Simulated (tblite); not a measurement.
Geometry relaxation of CH16O4Si6 (part 1 of 2)

- system: CH16O4Si6
- method: GFN2-xTB geometry optimisation, gas phase (tblite 0.8.0)

The run did not end well.

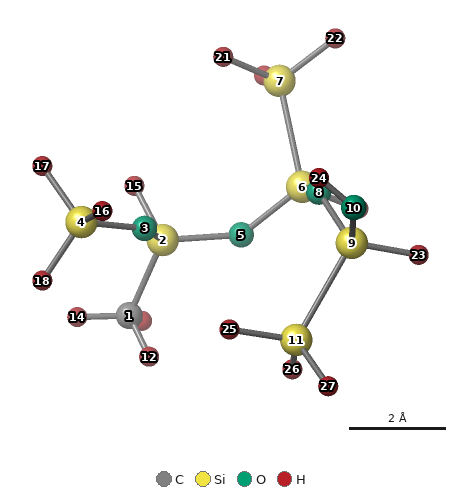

Figure 1. The starting structure (ball-and-stick view, seen at a tilt; atoms are numbered from 1 in the order of the input). Bond lengths as drawn: C–H 1.08 to 1.10 Å, C–Si 1.85 Å, H–O 0.97 Å, H–Si 1.47 to 1.50 Å, O–Si 1.64 to 1.67 Å and Si–Si 2.33 to 2.34 Å.

Input
```
{"job": {"xc": "GFN2-xTB", "basis": "xTB", "kind": "relax"}, "charge": 0, "multiplicity": 1}
C      2.582700    -0.238800    -2.074700
Si     1.566700    -0.758000    -0.617400
O      1.595600     0.346800     0.619800
Si     2.669400     1.107000     1.606300
O     -0.005100    -1.080900    -1.011000
Si    -1.439300    -1.527300    -0.314200
Si    -1.160800    -3.331700     1.133800
O     -2.077800    -0.229600     0.506200
Si    -2.813900     1.211300     0.184300
O     -3.239700     1.896400     1.643800
Si    -1.438000     2.638300    -1.050700
H      2.188100     0.695200    -2.494600
H      2.540600    -0.994100    -2.851000
H      3.625900    -0.077900    -1.803800
H      2.139300    -2.012600    -0.075900
H      1.941800     2.018800     2.537700
H      3.394900     0.084200     2.416000
H      3.641800     1.858800     0.798200
H     -2.375200    -1.908600    -1.387300
H     -0.581500    -4.499000     0.416300
H     -0.235400    -2.969600     2.249800
H     -2.466000    -3.742500     1.730700
H     -4.060400     0.963500    -0.561700
H     -2.646300     1.683900     2.375900
H     -0.210400     2.987100    -0.266500
H     -1.018400     1.992900    -2.316000
H     -2.138600     3.912700    -1.381900
```

The first line tells a small driver script what to run in tblite; the rest is the geometry in Å.

Hardware: 1 CPU thread, shared host.

Launch command:
```bash
OMP_NUM_THREADS=1 python <driver script> task.json out
```

What the program printed
```
step      E/eV     max force
  0   -1014.97993    1.688
  1   -1015.09106    0.755
  2   -1015.18239    0.645
  3   -1015.23483    0.639
  4   -1015.27646    0.514
  5   -1015.29741    0.333
  6   -1015.31748    0.371
  7   -1015.34015    0.472
  8   -1015.36272    0.476
  9   -1015.37665    0.252
 10   -1015.38487    0.189
 11   -1015.39116    0.165
 12   -1015.39665    0.199
 13   -1015.40137    0.146
 14   -1015.40532    0.148
 15   -1015.40851    0.108
 16   -1015.41099    0.109
 17   -1015.41282    0.088
 18   -1015.41427    0.099
 19   -1015.41596    0.109
 20   -1015.41806    0.101
 21   -1015.42018    0.124
 22   -1015.42199    0.103
 23   -1015.42373    0.101
 24   -1015.42580    0.137
 25   -1015.42827    0.121
 26   -1015.43077    0.137
 27   -1015.43298    0.114
 28   -1015.43511    0.164
 29   -1015.43724    0.168
 30   -1015.43923    0.106
 31   -1015.44114    0.113
 32   -1015.44316    0.122
 33   -1015.44539    0.148
 34   -1015.44761    0.133
 35   -1015.44965    0.116
 36   -1015.45189    0.163
 37   -1015.45476    0.167
 38   -1015.45764    0.154
 39   -1015.45968    0.112
 40   -1015.46094    0.068
 41   -1015.46202    0.101
 42   -1015.46358    0.120
 43   -1015.46573    0.117
 44   -1015.46789    0.091
 45   -1015.46941    0.066
 46   -1015.47052    0.079
 47   -1015.47193    0.091
 48   -1015.47406    0.108
 49   -1015.47681    0.096
 50   -1015.47978    0.112
 51   -1015.48279    0.118
 52   -1015.48548    0.167
 53   -1015.48888    0.145
 54   -1015.49301    0.119
 55   -1015.49576    0.109
 56   -1015.49805    0.118
 57   -1015.50085    0.125
 58   -1015.50390    0.112
 59   -1015.50616    0.110
 60   -1015.50716    0.175
 61   -1015.50886    0.126
 62   -1015.51052    0.135
 63   -1015.51615    0.191
 64   -1015.51880    0.157
 65   -1015.52190    0.191
 66   -1015.52346    0.175
 67   -1015.52547    0.159
 68   -1015.52774    0.108
 69   -1015.53531    0.297
 70   -1015.53900    0.337
 71   -1015.54409    0.131
 72   -1015.54793    0.219
 73   -1015.55190    0.112
 74   -1015.55667    0.138
 75   -1015.56310    0.128
 76   -1015.56721    0.191
 77   -1015.57049    0.138
 78   -1015.57321    0.347
 79   -1015.57653    0.283
 80   -1015.58079    0.292
 81   -1015.58490    0.143
 82   -1015.58803    0.213
 83   -1015.58997    0.231
 84   -1015.59148    0.092
 85   -1015.59279    0.105
 86   -1015.59519    0.103
 87   -1015.59665    0.109
 88   -1015.59882    0.085
 89   -1015.60025    0.072
 90   -1015.60169    0.091
 91   -1015.60315    0.097
 92   -1015.60458    0.093
 93   -1015.60546    0.118
 94   -1015.60617    0.071
 95   -1015.60664    0.042
 96   -1015.60740    0.067
 97   -1015.60782    0.070
 98   -1015.60832    0.049
 99   -1015.60861    0.034
100   -1015.60861    0.034
101   -1015.60875    0.034
102   -1015.60910    0.035
103   -1015.60926    0.038
104   -1015.60963    0.037
105   -1015.60988    0.039
106   -1015.61023    0.052
107   -1015.61069    0.079
108   -1015.61132    0.083
109   -1015.61189    0.052
110   -1015.61227    0.057
111   -1015.61254    0.050
112   -1015.61284    0.054
113   -1015.61317    0.056
114   -1015.61352    0.043
115   -1015.61385    0.046
116   -1015.61415    0.035
117   -1015.61440    0.031
118   -1015.61459    0.034
119   -1015.61476    0.040
120   -1015.61496    0.038
121   -1015.61520    0.033
122   -1015.61546    0.033
123   -1015.61569    0.027
124   -1015.61587    0.029
125   -1015.61603    0.034
126   -1015.61622    0.043
127   -1015.61646    0.052
128   -1015.61676    0.053
129   -1015.61713    0.042
130   -1015.61750    0.045
131   -1015.61784    0.039
132   -1015.61823    0.036
133   -1015.61863    0.041
134   -1015.61898    0.036
135   -1015.61927    0.041
136   -1015.61952    0.032
137   -1015.61978    0.031
138   -1015.62005    0.033
139   -1015.62024    0.023
140   -1015.62036    0.018
141   -1015.62044    0.018
142   -1015.62051    0.018
143   -1015.62059    0.019
144   -1015.62066    0.015
145   -1015.62072    0.014
146   -1015.62078    0.015
147   -1015.62083    0.016
148   -1015.62089    0.020
149   -1015.62096    0.019
150   -1015.62103    0.019
151   -1015.62109    0.017
152   -1015.62114    0.014
153   -1015.62118    0.015
154   -1015.62122    0.012
155   -1015.62126    0.012
156   -1015.62129    0.015
157   -1015.62134    0.018
158   -1015.62139    0.025
159   -1015.62146    0.026
160   -1015.62153    0.019
161   -1015.62158    0.019
162   -1015.62164    0.016
163   -1015.62169    0.017
164   -1015.62174    0.019
165   -1015.62179    0.016
166   -1015.62185    0.016
167   -1015.62191    0.020
168   -1015.62199    0.021
169   -1015.62208    0.021
170   -1015.62216    0.023
171   -1015.62225    0.020
172   -1015.62233    0.022
173   -1015.62244    0.029
174   -1015.62257    0.031
175   -1015.62269    0.025
176   -1015.62277    0.018
177   -1015.62282    0.015
178   -1015.62287    0.020
179   -1015.62297    0.030
180   -1015.62309    0.032
181   -1015.62320    0.022
182   -1015.62327    0.013
183   -1015.62332    0.015
184   -1015.62337    0.022
185   -1015.62345    0.023
186   -1015.62354    0.018
187   -1015.62359    0.014
188   -1015.62362    0.012
189   -1015.62366    0.015
190   -1015.62371    0.019
191   -1015.62379    0.019
192   -1015.62385    0.015
193   -1015.62388    0.010
194   -1015.62391    0.010
195   -1015.62394    0.013
196   -1015.62399    0.013
197   -1015.62405    0.016
198   -1015.62410    0.016
199   -1015.62415    0.023
200   -1015.62419    0.023
201   -1015.62423    0.014
202   -1015.62427    0.011
203   -1015.62430    0.012
204   -1015.62434    0.018
205   -1015.62439    0.021
206   -1015.62447    0.019
207   -1015.62456    0.019
208   -1015.62462    0.017
209   -1015.62468    0.020
210   -1015.62473    0.019
211   -1015.62479    0.021
212   -1015.62487    0.026
213   -1015.62497    0.025
214   -1015.62506    0.020
215   -1015.62514    0.025
216   -1015.62520    0.027
217   -1015.62526    0.020
218   -1015.62535    0.019
219   -1015.62543    0.022
220   -1015.62552    0.029
221   -1015.62561    0.027
222   -1015.62574    0.026
223   -1015.62586    0.024
224   -1015.62598    0.023
225   -1015.62609    0.027
226   -1015.62620    0.024
227   -1015.62632    0.039
228   -1015.62648    0.031
229   -1015.62670    0.024
230   -1015.62685    0.028
231   -1015.62704    0.025
232   -1015.62722    0.026
233   -1015.62743    0.029
234   -1015.62763    0.030
235   -1015.62779    0.049
236   -1015.62804    0.030
237   -1015.62831    0.027
238   -1015.62849    0.024
239   -1015.62861    0.023
240   -1015.62871    0.020
241   -1015.62882    0.024
242   -1015.62893    0.025
243   -1015.62907    0.036
244   -1015.62925    0.037
245   -1015.62939    0.028
246   -1015.62951    0.021
247   -1015.62963    0.022
248   -1015.62980    0.033
249   -1015.62999    0.038
250   -1015.63017    0.031
251   -1015.63031    0.024
252   -1015.63046    0.029
253   -1015.63064    0.031
254   -1015.63092    0.033
255   -1015.63116    0.028
256   -1015.63130    0.024
257   -1015.63150    0.026
258   -1015.63173    0.029
259   -1015.63199    0.036
260   -1015.63223    0.035
261   -1015.63245    0.027
262   -1015.63267    0.025
263   -1015.63290    0.037
264   -1015.63307    0.057
265   -1015.63333    0.057
266   -1015.63355    0.038
267   -1015.63386    0.029
268   -1015.63396    0.027
269   -1015.63419    0.025
270   -1015.63437    0.030
271   -1015.63458    0.028
272   -1015.63474    0.021
273   -1015.63491    0.027
274   -1015.63513    0.033
275   -1015.63538    0.037
276   -1015.63562    0.032
277   -1015.63579    0.030
278   -1015.63591    0.032
279   -1015.63605    0.034
280   -1015.63627    0.043
281   -1015.63648    0.033
282   -1015.63662    0.025
283   -1015.63670    0.020
284   -1015.63679    0.023
285   -1015.63691    0.024
286   -1015.63707    0.026
287   -1015.63727    0.032
288   -1015.63748    0.033
289   -1015.63764    0.032
290   -1015.63777    0.026
291   -1015.63788    0.021
292   -1015.63806    0.027
293   -1015.63828    0.040
294   -1015.63856    0.040
295   -1015.63879    0.030
296   -1015.63892    0.027
297   -1015.63903    0.019
298   -1015.63915    0.034
299   -1015.63928    0.028
300   -1015.63940    0.021
301   -1015.63948    0.028
302   -1015.63956    0.022
303   -1015.63967    0.027
304   -1015.63978    0.024
305   -1015.63985    0.019
306   -1015.63991    0.014
307   -1015.63996    0.014
308   -1015.64003    0.019
309   -1015.64014    0.025
310   -1015.64027    0.027
311   -1015.64038    0.021
312   -1015.64045    0.012
313   -1015.64049    0.012
314   -1015.64053    0.012
315   -1015.64057    0.013
316   -1015.64061    0.011
317   -1015.64063    0.009
318   -1015.64065    0.011
319   -1015.64068    0.011
320   -1015.64071    0.011
321   -1015.64073    0.014
322   -1015.64075    0.013
323   -1015.64078    0.011
324   -1015.64082    0.014
325   -1015.64085    0.011
326   -1015.64087    0.012
327   -1015.64089    0.009
328   -1015.64091    0.013
329   -1015.64094    0.017
330   -1015.64098    0.014
331   -1015.64101    0.015
332   -1015.64103    0.010
333   -1015.64105    0.009
334   -1015.64107    0.010
335   -1015.64110    0.013
336   -1015.64113    0.016
337   -1015.64118    0.017
338   -1015.64122    0.013
339   -1015.64127    0.010
340   -1015.64130    0.011
341   -1015.64133    0.013
342   -1015.64138    0.017
343   -1015.64144    0.019
344   -1015.64150    0.017
345   -1015.64155    0.015
346   -1015.64158    0.012
347   -1015.64162    0.011
348   -1015.64165    0.012
349   -1015.64170    0.014
350   -1015.64174    0.015
351   -1015.64179    0.014
352   -1015.64185    0.020
353   -1015.64192    0.020
354   -1015.64198    0.018
355   -1015.64205    0.014
356   -1015.64212    0.019
357   -1015.64222    0.022
358   -1015.64233    0.022
359   -1015.64244    0.033
360   -1015.64255    0.021
361   -1015.64269    0.026
362   -1015.64282    0.034
363   -1015.64306    0.039
364   -1015.64330    0.033
365   -1015.64350    0.043
366   -1015.64365    0.057
367   -1015.64392    0.043
368   -1015.64426    0.042
369   -1015.64455    0.039
370   -1015.64489    0.040
371   -1015.64518    0.053
372   -1015.64549    0.055
373   -1015.64590    0.047
374   -1015.64668    0.053
375   -1015.64715    0.069
376   -1015.64756    0.076
377   -1015.64804    0.053
378   -1015.64855    0.041
379   -1015.64921    0.063
380   -1015.64968    0.056
381   -1015.65028    0.047
382   -1015.65077    0.048
383   -1015.65141    0.084
384   -1015.65214    0.102
385   -1015.65324    0.116
386   -1015.65420    0.100
387   -1015.65519    0.069
388   -1015.65565    0.066
389   -1015.65611    0.040
390   -1015.65662    0.058
391   -1015.65708    0.044
392   -1015.65765    0.041
393   -1015.65822    0.045
394   -1015.65860    0.044
395   -1015.65897    0.036
396   -1015.65926    0.031
397   -1015.65953    0.042
398   -1015.65981    0.041
399   -1015.66011    0.035
400   -1015.66034    0.027
401   -1015.66050    0.029
402   -1015.66063    0.024
403   -1015.66075    0.020
404   -1015.66088    0.023
405   -1015.66097    0.024
406   -1015.66107    0.018
407   -1015.66116    0.019
408   -1015.66126    0.020
409   -1015.66134    0.026
410   -1015.66141    0.020
411   -1015.66146    0.014
412   -1015.66151    0.019
413   -1015.66159    0.025
414   -1015.66171    0.028
415   -1015.66184    0.024
416   -1015.66196    0.026
417   -1015.66205    0.022
418   -1015.66213    0.024
419   -1015.66222    0.023
420   -1015.66231    0.018
421   -1015.66239    0.018
422   -1015.66247    0.019
423   -1015.66255    0.018
424   -1015.66263    0.020
425   -1015.66271    0.019
```

The GFN2-xTB geometry optimisation behind this (27 atoms in its input) lasted 16 s of wall time on one thread of AMD EPYC 7B13. The machine was shared, so the time is rough.
